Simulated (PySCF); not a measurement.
# AlBH₃OF: geometry relaxation

- system: AlBH₃OF, SMILES B[O][AlH][F]
- method: RKS PBE0-D4/def2-TZVP, density fitting (PySCF 2.14.0)

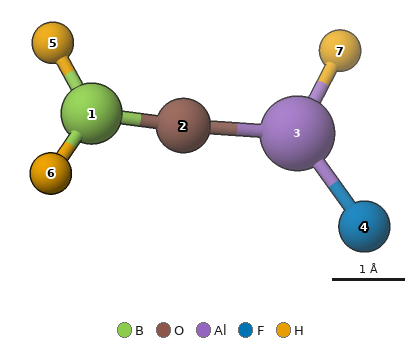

**Figure 1.** The input geometry (ball-and-stick view, seen at a tilt; atoms are numbered from 1 in the order of the input). Sticks mark near contacts. Bond lengths as drawn: Al–F 1.65 Å, Al–H 1.50 Å, Al–O 1.66 Å, B–H 1.18 Å and B–O 1.34 Å.

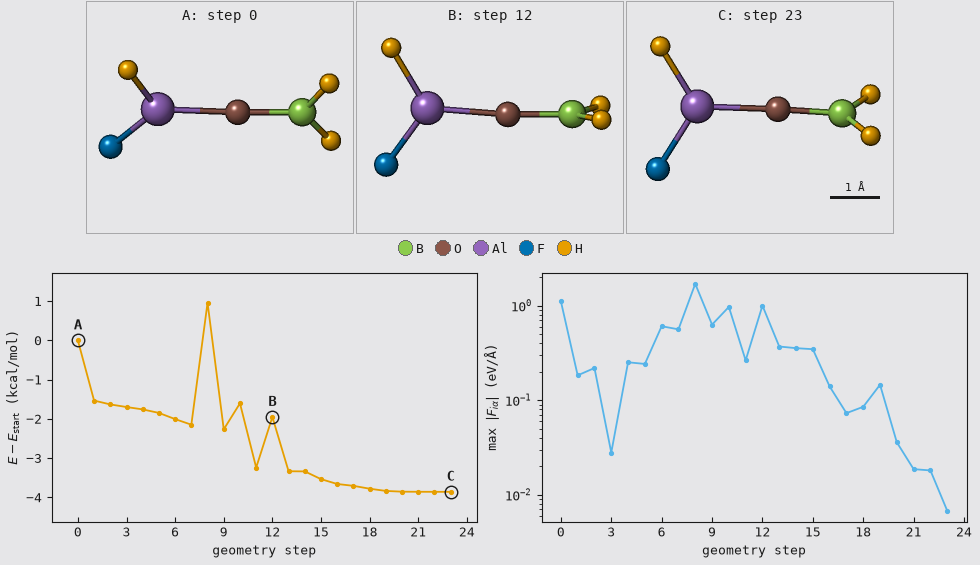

**Figure 2.** Frames of the relaxation (ball-and-stick view, seen at an oblique angle) above the curves, on which the letters mark them (the first geometry is step 0 here and step 1 in the log).

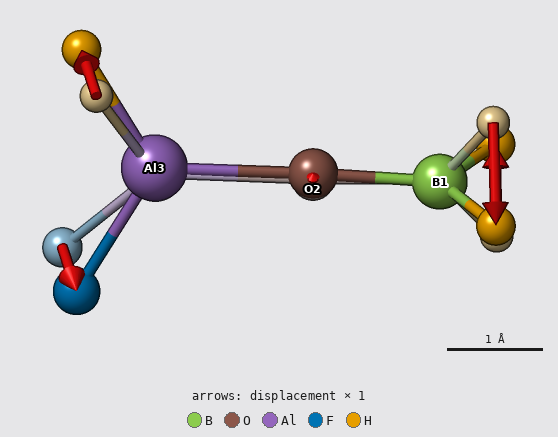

**Figure 3.** Start (faint) and end (solid) with the displacements as red arrows, at true length (ball-and-stick view, seen at an oblique angle). The two geometries are laid on each other by the best rigid fit. Over 23 geometry steps the energy falls by 3.86 kcal/mol. Largest force component: 1.1 eV/Å at the start, 0.0068 eV/Å at the end. The largest move after the best rigid fit is that of H5, 1.09 Å. Largest moves by element: H 1.09 Å, F 0.70 Å, O 0.09 Å, Al 0.06 Å, B 0.02 Å. Distances before and after: Al3–H7 1.496 → 1.560 Å, B1–H5 1.178 → 1.203 Å, O2–Al3 1.662 → 1.672 Å, Al3–F4 1.646 → 1.642 Å. Among the angles that change: O2–Al3–F4 123.4° → 117.9°, O2–Al3–H7 117.5° → 121.5°. (Atoms are counted from 1 in the order of the input.)

The input and output of the run follow.

Input file
```python
import json, numpy as np
from pyscf import gto, scf, dft, mp, cc
EV, BOHR = 27.211386245988, 0.529177210903
mol = gto.M(atom="""
B -0.434270 1.296030 0.703020
O -0.046520 0.150580 0.136760
Al 0.411010 -1.229950 -0.667000
F 0.950490 -2.586440 0.094330
H -0.813690 2.178430 0.020290
H -0.391560 1.411410 1.873140
H 0.324530 -1.220050 -2.160540
""", basis="def2-tzvp", charge=0, spin=0, max_memory=4335, verbose=0)
def mean_field(mol, dm=None):
    mf = dft.RKS(mol, xc="pbe0").density_fit()
    mf.conv_tol = 1e-9; mf.grids.level = 4
    mf.kernel(dm0=dm)
    if not mf.converged: mf = mf.newton().run(mf.mo_coeff, mf.mo_occ)
    assert mf.converged
    return mf
def d4(mol):
    from pyscf.dispersion.dftd4 import DFTD4Dispersion
    real = gto.M(atom=[(mol.atom_pure_symbol(i), mol.atom_coord(i)) for i in range(7)], unit='B', charge=mol.charge, spin=None, basis='def2-svp', verbose=0)
    r = DFTD4Dispersion(real, xc="pbe0", atm=True).get_dispersion(grad=True); return r["energy"], r["gradient"]
def energy_and_gradient(mol, dm=None):
    mf = mean_field(mol, dm); e, g = d4(mol)
    return mf, (mf.e_tot + e) * EV, (mf.nuc_grad_method().kernel()[:7] + g) * EV / BOHR
out = {}
# rational-function steps on a BFGS-updated Hessian; the first Hessian (eV/A^2) comes from GFN2-xTB
H = np.load("h0.npy"); x = mol.atom_coords(unit="A").ravel(); dm = old = None; trust = 0.2; steps = []
for it in range(90):
    mol.set_geom_(x.reshape(-1, 3), unit="A"); mf, e, g = energy_and_gradient(mol, dm); g = g.ravel(); dm = mf.make_rdm1()
    print(f"relax step {it + 1}: E = {e:.6f} eV, largest force component {abs(g).max():.4f} eV/A", flush=True); steps.append([e, x.reshape(-1, 3).tolist(), (-g).reshape(-1, 3).tolist()])
    if abs(g).max() < 0.008: out['converged'] = True; break
    if old is not None:
        s, z = x - old[0], g - old[1]
        if s @ z > 1e-8: H = H + np.outer(z, z) / (s @ z) - np.outer(H @ s, H @ s) / (s @ H @ s)
        trust = max(0.03, trust / 2) if e > old[2] + 1e-4 else min(0.35, trust * 1.3)
    w, V = np.linalg.eigh(H); w = np.maximum(abs(w), 0.08); f = V.T @ g; M = np.diag(np.append(w, 0.0)); M[-1, :-1] = M[:-1, -1] = f
    dx = V @ (-f / (w - np.linalg.eigvalsh(M)[0])); big = np.linalg.norm(dx.reshape(-1, 3), axis=1).max(); dx *= min(1, trust / big)
    old = (x, g, e); x = x + dx
out.update(energy=e, forces=steps[-1][2], positions=steps[-1][1], steps=steps)
out['s2'] = mf.spin_square()[0]; out['nelec'] = mol.nelec
print(f"Total energy {out['energy']:.6f} eV, <S^2> {out['s2']:.4f}")
json.dump(out, open("out.json", "w"), default=float)
```

Run as:
```bash
OMP_NUM_THREADS=2 python run.py
```

Log
```
relax step 1: E = -12083.617008 eV, largest force component 1.1126 eV/A
relax step 2: E = -12083.683447 eV, largest force component 0.1830 eV/A
relax step 3: E = -12083.687691 eV, largest force component 0.2188 eV/A
relax step 4: E = -12083.690575 eV, largest force component 0.0279 eV/A
relax step 5: E = -12083.693198 eV, largest force component 0.2517 eV/A
relax step 6: E = -12083.697084 eV, largest force component 0.2417 eV/A
relax step 7: E = -12083.703922 eV, largest force component 0.6053 eV/A
relax step 8: E = -12083.710074 eV, largest force component 0.5613 eV/A
relax step 9: E = -12083.575381 eV, largest force component 1.6992 eV/A
relax step 10: E = -12083.715202 eV, largest force component 0.6297 eV/A
relax step 11: E = -12083.686507 eV, largest force component 0.9685 eV/A
relax step 12: E = -12083.757470 eV, largest force component 0.2636 eV/A
relax step 13: E = -12083.701601 eV, largest force component 1.0003 eV/A
relax step 14: E = -12083.761527 eV, largest force component 0.3694 eV/A
relax step 15: E = -12083.761681 eV, largest force component 0.3549 eV/A
relax step 16: E = -12083.770227 eV, largest force component 0.3461 eV/A
relax step 17: E = -12083.775595 eV, largest force component 0.1396 eV/A
relax step 18: E = -12083.777637 eV, largest force component 0.0729 eV/A
relax step 19: E = -12083.780808 eV, largest force component 0.0851 eV/A
relax step 20: E = -12083.783256 eV, largest force component 0.1456 eV/A
relax step 21: E = -12083.784081 eV, largest force component 0.0358 eV/A
relax step 22: E = -12083.784201 eV, largest force component 0.0186 eV/A
relax step 23: E = -12083.784240 eV, largest force component 0.0181 eV/A
relax step 24: E = -12083.784257 eV, largest force component 0.0068 eV/A
Total energy -12083.784257 eV, <S^2> 0.0000
```

Trajectory as extended XYZ (Å, eV, eV/Å), 24 frames, from step=1 to step=24
```
7
Properties=species:S:1:pos:R:3:forces:R:3 step=1 energy=-12083.61701
B    -0.4343    1.2960    0.7030    0.1043  -0.2901  -0.1332
O    -0.0465    0.1506    0.1368    0.0152  -0.0203   0.2224
Al    0.4110   -1.2300   -0.6670    0.1502  -0.2876   0.6787
F     0.9505   -2.5864    0.0943   -0.0718   0.1883   0.0590
H    -0.8137    2.1784    0.0203   -0.2042   0.4636  -0.3727
H    -0.3916    1.4114    1.8731    0.0276   0.0543   0.6591
H     0.3245   -1.2201   -2.1605   -0.0226  -0.1110  -1.1126
7
Properties=species:S:1:pos:R:3:forces:R:3 step=2 energy=-12083.68345
B    -0.4294    1.2877    0.7249   -0.0141   0.0320   0.0054
O    -0.0407    0.1383    0.1601    0.0031  -0.0254  -0.1407
Al    0.4027   -1.2181   -0.7207    0.0311  -0.0649   0.1741
F     0.9106   -2.5064    0.1716   -0.0322   0.0674  -0.1830
H    -0.8254    2.1921    0.0327    0.0066  -0.0222   0.0044
H    -0.3784    1.4033    1.9219    0.0028   0.0016  -0.0047
H     0.3559   -1.3085   -2.2881    0.0050   0.0132   0.1432
7
Properties=species:S:1:pos:R:3:forces:R:3 step=3 energy=-12083.68769
B    -0.4301    1.2911    0.7330   -0.0108   0.0327   0.0171
O    -0.0396    0.1424    0.1657    0.0157  -0.0406   0.0123
Al    0.4096   -1.2180   -0.7013   -0.0646   0.1463  -0.2188
F     0.9306   -2.5494    0.0934    0.0399  -0.1100   0.1370
H    -0.8496    2.1848    0.0389    0.0145  -0.0422   0.0339
H    -0.3571    1.4170    1.9299    0.0016  -0.0065  -0.0553
H     0.3500   -1.2702   -2.2664    0.0009   0.0193   0.0737
7
Properties=species:S:1:pos:R:3:forces:R:3 step=4 energy=-12083.69058
B    -0.4296    1.2888    0.7290   -0.0014   0.0078   0.0067
O    -0.0426    0.1416    0.1567   -0.0050   0.0174   0.0174
Al    0.4047   -1.2186   -0.7082    0.0061  -0.0225  -0.0054
F     0.8779   -2.5559    0.1190   -0.0160   0.0186  -0.0076
H    -0.8762    2.1733    0.0424   -0.0018  -0.0183   0.0211
H    -0.3253    1.4201    1.9217    0.0051   0.0036  -0.0279
H     0.3850   -1.2572   -2.2686    0.0109  -0.0065  -0.0080
7
Properties=species:S:1:pos:R:3:forces:R:3 step=5 energy=-12083.69320
B    -0.4314    1.2843    0.7274   -0.0263   0.0821   0.0477
O    -0.0474    0.1426    0.1424   -0.0170   0.0588   0.0003
Al    0.4011   -1.2126   -0.7286    0.0704  -0.2517   0.1851
F     0.7747   -2.5782    0.1228   -0.0778   0.2275  -0.1942
H    -0.9769    2.1377    0.0613    0.0554  -0.1169   0.1317
H    -0.2244    1.4406    1.9106   -0.0247   0.0151  -0.1846
H     0.4733   -1.2214   -2.2886    0.0224  -0.0152   0.0114
7
Properties=species:S:1:pos:R:3:forces:R:3 step=6 energy=-12083.69708
B    -0.4391    1.2764    0.7313   -0.0241   0.0619   0.0247
O    -0.0543    0.1402    0.1365   -0.0177   0.0486  -0.0284
Al    0.4031   -1.2067   -0.7442    0.0878  -0.2417   0.1824
F     0.7349   -2.5844    0.1056   -0.0807   0.2252  -0.2090
H    -1.0153    2.1207    0.0825    0.0399  -0.0993   0.1048
H    -0.2018    1.4377    1.9057   -0.0128   0.0166  -0.1346
H     0.5358   -1.1949   -2.3034    0.0095  -0.0122   0.0605
7
Properties=species:S:1:pos:R:3:forces:R:3 step=7 energy=-12083.70392
B    -0.4598    1.2579    0.7445   -0.0752   0.1490   0.0323
O    -0.0779    0.1345    0.1265   -0.0240   0.0137  -0.0825
Al    0.4000   -1.1992   -0.7679   -0.0038   0.5589  -0.1845
F     0.7038   -2.5701    0.0411    0.0576  -0.6053   0.3279
H    -1.1979    2.0347    0.1683    0.1327  -0.1790   0.1694
H    -0.0593    1.4805    1.8673   -0.0585   0.0048  -0.2093
H     0.6334   -1.1753   -2.3083   -0.0280   0.0562  -0.0521
7
Properties=species:S:1:pos:R:3:forces:R:3 step=8 energy=-12083.71007
B    -0.4475    1.2726    0.7310    0.1074  -0.2763  -0.1474
O    -0.0707    0.1497    0.1131    0.0231  -0.1503  -0.0317
Al    0.4001   -1.2168   -0.7268    0.1755  -0.2592  -0.2167
F     0.4474   -2.6790    0.0423   -0.0772   0.3175  -0.1182
H    -1.1829    2.0207    0.1978   -0.4644   0.3356  -0.3642
H    -0.0442    1.5286    1.8074    0.3136   0.0421   0.5613
H     0.8297   -1.1412   -2.2501   -0.0762  -0.0106   0.3157
7
Properties=species:S:1:pos:R:3:forces:R:3 step=9 energy=-12083.57538
B    -0.4428    1.2674    0.7274   -0.2567   0.6298   0.2999
O    -0.0520    0.1619    0.0840   -0.0736   0.0884   0.0471
Al    0.4232   -1.2050   -0.7502    0.0507  -1.5435   0.2409
F     0.2979   -2.7214    0.0529    0.1359   1.6992  -0.9353
H    -1.4099    1.9347    0.2456    0.9858  -0.6153   0.6295
H     0.1803    1.5881    1.7740   -0.6594  -0.1241  -0.9466
H     0.9543   -1.0857   -2.2669   -0.1835  -0.1316   0.6657
7
Properties=species:S:1:pos:R:3:forces:R:3 step=10 energy=-12083.71520
B    -0.4490    1.2628    0.7277   -0.1353   0.3819   0.1726
O    -0.0645    0.1524    0.0876   -0.0492   0.1118   0.0300
Al    0.4207   -1.2072   -0.7570   -0.0115  -0.3706   0.2485
F     0.4586   -2.6522    0.0522   -0.0312   0.3695  -0.2267
H    -1.3517    1.9566    0.2308    0.5631  -0.4203   0.4222
H     0.1174    1.5605    1.7866   -0.3766  -0.0667  -0.6297
H     0.8137   -1.1367   -2.2635    0.0437  -0.0073  -0.0170
7
Properties=species:S:1:pos:R:3:forces:R:3 step=11 energy=-12083.68651
B    -0.4551    1.2626    0.7278    0.2812  -0.6049  -0.2775
O    -0.0962    0.1500    0.0835    0.0635  -0.2309  -0.0485
Al    0.4003   -1.2202   -0.7377    0.3414   0.0373  -0.5333
F     0.2833   -2.6915   -0.0117   -0.0648   0.1207  -0.0385
H    -1.2788    1.9447    0.2926   -0.9685   0.6300  -0.5694
H     0.0553    1.5762    1.7236    0.6055   0.1154   0.8840
H     1.0329   -1.1025   -2.2131   -0.2569  -0.0673   0.5855
7
Properties=species:S:1:pos:R:3:forces:R:3 step=12 energy=-12083.75747
B    -0.4438    1.2618    0.7276   -0.1409  -0.0143  -0.1754
O    -0.0608    0.1631    0.0711   -0.0059  -0.0597  -0.0307
Al    0.4224   -1.2102   -0.7531   -0.0415  -0.0177   0.0481
F     0.3385   -2.6694   -0.0040   -0.0368   0.0432   0.0313
H    -1.3543    1.9261    0.3090   -0.0582  -0.0489  -0.0467
H     0.1212    1.5824    1.7233    0.2131   0.0754   0.2636
H     0.9247   -1.1368   -2.2214    0.0699   0.0222  -0.0898
7
Properties=species:S:1:pos:R:3:forces:R:3 step=13 energy=-12083.70160
B    -0.4743    1.2568    0.7115    0.6943   0.3292   0.6270
O    -0.1644    0.1258    0.0701    0.1095   0.0271   0.1216
Al    0.3853   -1.2333   -0.7367    0.2949   0.3422  -0.5200
F     0.3081   -2.6649    0.0372   -0.0789  -0.3389   0.1507
H    -1.4140    1.8828    0.2992   -0.0418   0.0976   0.1996
H     0.2417    1.6585    1.6837   -0.7701  -0.4445  -1.0003
H     1.0156   -1.1473   -2.1996   -0.2099  -0.0110   0.4227
7
Properties=species:S:1:pos:R:3:forces:R:3 step=14 energy=-12083.76153
B    -0.4705    1.2559    0.7158    0.0876   0.2027   0.2042
O    -0.1118    0.1493    0.0587    0.0230   0.0062   0.0019
Al    0.4147   -1.2187   -0.7468    0.1137   0.0288  -0.1934
F     0.2962   -2.6619    0.0247   -0.0359  -0.0207  -0.0017
H    -1.4283    1.8863    0.3213    0.1466  -0.1007   0.1402
H     0.1814    1.6159    1.6876   -0.2531  -0.1086  -0.3694
H     1.0162   -1.1431   -2.2028   -0.0823  -0.0040   0.2205
7
Properties=species:S:1:pos:R:3:forces:R:3 step=15 energy=-12083.76168
B    -0.4143    1.2825    0.7103    0.2438  -0.0262   0.1522
O    -0.0738    0.1683    0.0561    0.0713  -0.0663   0.0698
Al    0.3845   -1.2276   -0.7426   -0.1698  -0.2477   0.3549
F     0.2064   -2.6858    0.0111    0.0068   0.2696  -0.0808
H    -1.3564    1.9031    0.3284   -0.2511   0.1532  -0.0337
H     0.2354    1.6566    1.6618   -0.0572  -0.0974  -0.1599
H     0.9283   -1.1754   -2.1810    0.1584   0.0154  -0.3002
7
Properties=species:S:1:pos:R:3:forces:R:3 step=16 energy=-12083.77023
B    -0.4609    1.2703    0.7103   -0.3461  -0.0301  -0.2982
O    -0.0703    0.1829    0.0369   -0.0570   0.0237  -0.0093
Al    0.4298   -1.2105   -0.7407   -0.0535   0.0373   0.0209
F     0.2267   -2.6519    0.0153   -0.0226  -0.0273   0.0478
H    -1.4664    1.8641    0.3733    0.2074  -0.1738   0.0483
H     0.1873    1.6400    1.6336    0.2046   0.1567   0.2765
H     1.0485   -1.1629   -2.1650    0.0703   0.0135  -0.0836
7
Properties=species:S:1:pos:R:3:forces:R:3 step=17 energy=-12083.77559
B    -0.4626    1.2696    0.7043   -0.0605   0.1125   0.0216
O    -0.0860    0.1727    0.0428   -0.0010  -0.0323  -0.0516
Al    0.4259   -1.2156   -0.7359    0.0052  -0.1396  -0.0078
F     0.2057   -2.6550    0.0341    0.0131   0.1392  -0.0852
H    -1.4592    1.8625    0.3610    0.0976  -0.0963   0.0490
H     0.2055    1.6560    1.6292   -0.0233   0.0159  -0.0302
H     1.0810   -1.1674   -2.1595   -0.0276   0.0005   0.1065
7
Properties=species:S:1:pos:R:3:forces:R:3 step=18 energy=-12083.77764
B    -0.4459    1.2749    0.7021   -0.0182   0.0729   0.0387
O    -0.0794    0.1721    0.0447    0.0238  -0.0317  -0.0047
Al    0.4218   -1.2240   -0.7269    0.0253   0.0457  -0.0590
F     0.2000   -2.6575    0.0376   -0.0263  -0.0467   0.0305
H    -1.4472    1.8547    0.3647    0.0266  -0.0263   0.0402
H     0.2321    1.6768    1.6155   -0.0324  -0.0158  -0.0675
H     1.0768   -1.1786   -2.1441    0.0048   0.0013   0.0240
7
Properties=species:S:1:pos:R:3:forces:R:3 step=19 energy=-12083.78081
B    -0.4282    1.2765    0.7043   -0.0242   0.0254  -0.0079
O    -0.0591    0.1769    0.0395   -0.0047   0.0153   0.0399
Al    0.4313   -1.2298   -0.7204   -0.0366  -0.0297   0.0454
F     0.1474   -2.6643    0.0295   -0.0047   0.0518  -0.0152
H    -1.4623    1.8249    0.4071    0.0851  -0.0464   0.0494
H     0.2810    1.7043    1.5820   -0.0532  -0.0155  -0.0677
H     1.1258   -1.1914   -2.1132    0.0383  -0.0042  -0.0434
7
Properties=species:S:1:pos:R:3:forces:R:3 step=20 energy=-12083.78326
B    -0.4229    1.2690    0.7020    0.0387  -0.0358  -0.0272
O    -0.0413    0.1704    0.0425   -0.0113   0.0155   0.0046
Al    0.4526   -1.2410   -0.7063   -0.0348  -0.1234   0.0479
F     0.0792   -2.6672    0.0295    0.0441   0.1456  -0.0890
H    -1.4874    1.7699    0.4523   -0.0053  -0.0074   0.0021
H     0.3123    1.7416    1.5283   -0.0076   0.0155   0.0110
H     1.2334   -1.2171   -2.0614   -0.0250  -0.0084   0.0518
7
Properties=species:S:1:pos:R:3:forces:R:3 step=21 energy=-12083.78408
B    -0.4211    1.2718    0.7007    0.0018   0.0358   0.0241
O    -0.0371    0.1700    0.0514    0.0114  -0.0248  -0.0181
Al    0.4527   -1.2420   -0.6980    0.0024   0.0022  -0.0076
F     0.0851   -2.6648    0.0337   -0.0039  -0.0060  -0.0006
H    -1.4910    1.7629    0.4503    0.0119  -0.0068   0.0069
H     0.3133    1.7588    1.5215   -0.0199  -0.0014  -0.0144
H     1.2313   -1.2222   -2.0511   -0.0051   0.0021   0.0107
7
Properties=species:S:1:pos:R:3:forces:R:3 step=22 energy=-12083.78420
B    -0.4152    1.2753    0.7045   -0.0186   0.0073   0.0032
O    -0.0323    0.1712    0.0574    0.0102  -0.0015   0.0081
Al    0.4465   -1.2431   -0.6938    0.0034  -0.0148   0.0048
F     0.0671   -2.6670    0.0306   -0.0026   0.0109  -0.0035
H    -1.4892    1.7589    0.4597    0.0005   0.0041   0.0019
H     0.3201    1.7708    1.5177    0.0037  -0.0027  -0.0042
H     1.2311   -1.2222   -2.0418    0.0028  -0.0020  -0.0089
7
Properties=species:S:1:pos:R:3:forces:R:3 step=23 energy=-12083.78424
B    -0.4187    1.2781    0.7069    0.0181  -0.0019   0.0052
O    -0.0286    0.1743    0.0629   -0.0084   0.0074   0.0053
Al    0.4480   -1.2407   -0.6887    0.0003  -0.0051   0.0084
F     0.0585   -2.6636    0.0321   -0.0021   0.0037   0.0003
H    -1.4973    1.7533    0.4670   -0.0042  -0.0017  -0.0034
H     0.3192    1.7823    1.5129   -0.0073  -0.0002  -0.0026
H     1.2402   -1.2222   -2.0321    0.0036  -0.0005  -0.0113
7
Properties=species:S:1:pos:R:3:forces:R:3 step=24 energy=-12083.78426
B    -0.4202    1.2821    0.7071   -0.0022  -0.0010  -0.0001
O    -0.0280    0.1769    0.0673    0.0048  -0.0057  -0.0042
Al    0.4493   -1.2389   -0.6831    0.0005   0.0023   0.0068
F     0.0581   -2.6602    0.0397   -0.0015   0.0008   0.0001
H    -1.4999    1.7535    0.4640   -0.0008   0.0019  -0.0006
H     0.3150    1.7908    1.5120    0.0005   0.0023   0.0022
H     1.2431   -1.2235   -2.0263   -0.0015   0.0012  -0.0024
```

Results in brief

| quantity | value |
| --- | --- |
| outcome | converged |
| total energy | −12083.7843 eV |
| largest force (length of the vector) at the end | 0.009 eV/Å |
| hardware | 2 threads of Arm Neoverse V1, 23 GiB of memory available, shared host |
| wall time | 7 min (CPU time 13 min) |
| peak memory | 1.4 GiB |
